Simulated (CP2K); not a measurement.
# CH2BrF (bromofluoromethane): PM6

What is the vertical ionisation energy of CH2BrF (bromofluoromethane) at PM6? 

The results are computed with CP2K 2026.2.

4 further runs of the same task are left out: 3 that didn't finish, 1 set aside as unsound or not needed.

## 1. Starting point

CH2BrF has 5 atoms, charge 0, and is taken as a singlet. As SMILES, `FCBr`. Geometry: relaxed at PBE0-D4/def2-TZVP.

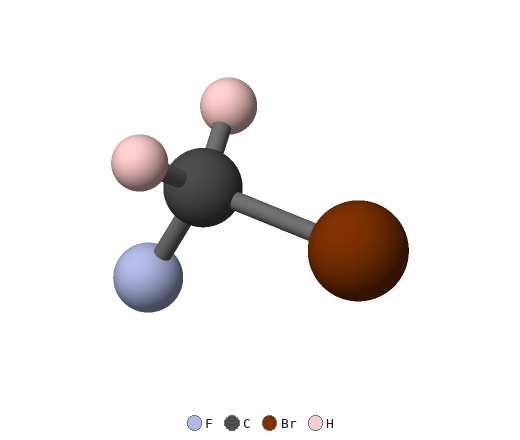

The structure, seen from a chosen angle (fluorine light blue, carbon dark grey, bromine brown, hydrogen pink).

## 2. The energy at PM6

Contents of run.inp:

```
&GLOBAL
    PROJECT run
    RUN_TYPE ENERGY
    PRINT_LEVEL MEDIUM
&END GLOBAL
&FORCE_EVAL
    METHOD QUICKSTEP
    &DFT
        &QS
            METHOD PM6
            EPS_DEFAULT 1.0E-10
            &SE
                &COULOMB
                    CUTOFF [angstrom] 50
                    RC_RANGE [angstrom] 0
                &END COULOMB
                &EXCHANGE
                    CUTOFF [angstrom] 50
                    RC_RANGE [angstrom] 0
                &END EXCHANGE
            &END SE
        &END QS
        &POISSON
            PERIODIC NONE
            POISSON_SOLVER ANALYTIC
        &END POISSON
        &SCF
            SCF_GUESS ATOMIC
            EPS_SCF 1.0E-06
            MAX_SCF 100
            ADDED_MOS 4
            &DIAGONALIZATION
                ALGORITHM STANDARD
            &END DIAGONALIZATION
            &MIXING
                METHOD DIRECT_P_MIXING
                ALPHA 0.4
            &END MIXING
        &END SCF
        &PRINT
            &MOMENTS
                PERIODIC F
                REFERENCE COM
                MAX_MOMENT 1
            &END MOMENTS
            &MO ON
                ENERGIES T
                OCCUPATION_NUMBERS T
                NDIGITS 6
                &EACH
                    QS_SCF 0
                &END EACH
                ADD_LAST NUMERIC
            &END MO
            &HIRSHFELD OFF
            &END HIRSHFELD
        &END PRINT
    &END DFT
    &SUBSYS
        &CELL
            ABC 10.4 9.9 9.9
            PERIODIC NONE
        &END CELL
        &COORD
            UNIT bohr
            F      1.2980529     2.2123024     0.3080254
            C      0.2834589    -0.1260447     0.1447530
            Br    -2.9194379    -0.0236216    -1.6160938
            H      1.5263318    -1.3485086    -0.9456190
            H     -0.0939194    -0.8532113     2.0306997
        &END COORD
        &TOPOLOGY
            &CENTER_COORDINATES
            &END CENTER_COORDINATES
        &END TOPOLOGY
    &END SUBSYS
&END FORCE_EVAL
```

Started as:

```bash
$ OMP_NUM_THREADS=1 cp2k.psmp -i run.inp > run.out 2>&1
```

Standard output:

```text
CP2K| version string:                                       CP2K version 2026.2
[...]
 GLOBAL| Method name                                                        CP2K
[...]
 GLOBAL| Run type                                                         ENERGY
[...]
                             - Atoms:                                          5
[...]
                             - Spherical basis functions:                     19
[...]
 Number of electrons:                                                         20
[...]
     1 P_Mix/Diag. 0.40E+00    0.0     0.73177770       -28.2613782987 -2.83E+01
[...]
    20 DIIS/Diag.  0.85E-07    0.0     0.00000008       -31.1886680553 -5.61E-13
  *** SCF run converged in    20 steps ***
  Core-core repulsion energy [eV]:                            885.63149483929601
  Core Hamiltonian energy [eV]:                             -1375.61203851182540
  Two-electron integral energy [eV]:                         -717.41254950828943
  Electronic energy [eV]:                                   -1734.31831326597035
  Total energy [eV]:                                         -848.68681842667422
  Atomic reference energy [eV]:                               846.72189486615434
  Heat of formation [kcal/mol]:                               -45.31221734347152
[...]
 SE_DIPOLE| Moment [Debye]         -0.66037517       1.39913888      -0.59232740
 SE_DIPOLE| Derivative [a.u.]       0.00000000       0.00000000       0.00000000
 ENERGY| Total FORCE_EVAL ( QS ) energy [hartree]            -31.188668055270259
[...]
```

It took 0.26 s on 1 thread of Arm Neoverse V1, shared host.

## 3. The doublet cation, same level

Contents of calc.inp:

```
&GLOBAL
 PROJECT calc
 RUN_TYPE ENERGY
 PRINT_LEVEL MEDIUM
&END GLOBAL
&FORCE_EVAL
 METHOD QS
 &DFT
  CHARGE 1
  MULTIPLICITY 2
  SPIN_POLARIZED T
  # Quickstep
  &QS
   METHOD PM6
   EPS_DEFAULT 1.0E-10
   &SE
    &COULOMB
     CUTOFF [angstrom] 50
     RC_RANGE [angstrom] 0
    &END COULOMB
    &EXCHANGE
     CUTOFF [angstrom] 50
     RC_RANGE [angstrom] 0
    &END EXCHANGE
   &END SE
  &END QS
  # cluster boundary conditions
  &POISSON
   PERIODIC NONE
   POISSON_SOLVER ANALYTIC
  &END POISSON
  &SCF
   SCF_GUESS ATOMIC
   EPS_SCF 1.0E-06
   MAX_SCF 100
   ADDED_MOS 4
   &DIAGONALIZATION
    ALGORITHM STANDARD
   &END DIAGONALIZATION
   &MIXING
    METHOD DIRECT_P_MIXING
    ALPHA 0.4
   &END MIXING
  &END SCF
  # extra output
  &PRINT
   &MOMENTS
    PERIODIC F
    REFERENCE COM
    MAX_MOMENT 1
   &END MOMENTS
   &MO ON
    ENERGIES T
    OCCUPATION_NUMBERS T
    NDIGITS 6
    &EACH
     QS_SCF 0
    &END EACH
    ADD_LAST NUMERIC
   &END MO
   &HIRSHFELD OFF
   &END HIRSHFELD
  &END PRINT
 &END DFT
 # structure
 &SUBSYS
  # vacuum box
  &CELL
   ABC 10.4 9.9 9.9
   PERIODIC NONE
  &END CELL
  &COORD
   UNIT bohr
   F      1.2980529     2.2123024     0.3080254
   C      0.2834589    -0.1260447     0.1447530
   Br    -2.9194379    -0.0236216    -1.6160938
   H      1.5263318    -1.3485086    -0.9456190
   H     -0.0939194    -0.8532113     2.0306997
  &END COORD
  &TOPOLOGY
   &CENTER_COORDINATES
   &END CENTER_COORDINATES
  &END TOPOLOGY
 &END SUBSYS
&END FORCE_EVAL
```

Started as:

```bash
$ OMP_NUM_THREADS=1 cp2k.psmp -i calc.inp -o calc.out
```

Standard output:

```text
CP2K| version string:                                       CP2K version 2026.2
[...]
 GLOBAL| Method name                                                        CP2K
[...]
 GLOBAL| Run type                                                         ENERGY
[...]
                             - Atoms:                                          5
[...]
                             - Spherical basis functions:                     19
[...]
 Number of electrons:                                                         10
[...]
     1 P_Mix/Diag. 0.40E+00    0.0     0.35227022       -28.8489080160 -2.88E+01
[...]
    20 DIIS/Diag.  0.30E-06    0.0     0.00000040       -30.7987757076 -7.06E-12
  *** SCF run converged in    20 steps ***
  Core-core repulsion energy [eV]:                            885.63149483929601
  Core Hamiltonian energy [eV]:                             -1325.69365892363658
  Two-electron integral energy [eV]:                         -796.03028801342987
  Electronic energy [eV]:                                   -1723.70880293035134
  Total energy [eV]:                                         -838.07730809105544
  Atomic reference energy [eV]:                               846.72189486615434
  Heat of formation [kcal/mol]:                               199.34892260854764
[...]
 SE_DIPOLE| Moment [Debye]         -0.04078428       2.03192257      -0.36029637
 SE_DIPOLE| Derivative [a.u.]       0.00000000       0.00000000       0.00000000
 ENERGY| Total FORCE_EVAL ( QS ) energy [hartree]            -30.798775707584220
[...]
```

It took 0.28 s on 1 thread of Arm Neoverse V1, shared host.

## 4. Results

At PM6:

| quantity | value |
| --- | --- |
| singlet CH2BrF: total energy | -31.18867 Eh |
| singlet CH2BrF: dipole moment | 1.66 D |
| singlet CH2BrF: HOMO energy | -10.91 eV |
| singlet CH2BrF: LUMO energy | -0.58 eV |
| singlet CH2BrF: HOMO–LUMO gap | 10.34 eV |
| singlet CH2BrF: heat of formation | -45.3 kcal/mol |
| doublet cation: total energy | -30.79878 Eh |
| doublet cation: HOMO energy (highest over α and β) | -18.01 eV |
| doublet cation: LUMO energy (lowest over α and β) | -10.28 eV |
| doublet cation: heat of formation | 199.3 kcal/mol |
| vertical ionisation energy (to the doublet cation) | 10.610 eV |

**Reading.** Removing an electron at fixed nuclei costs 10.61 eV (1024 kJ/mol).
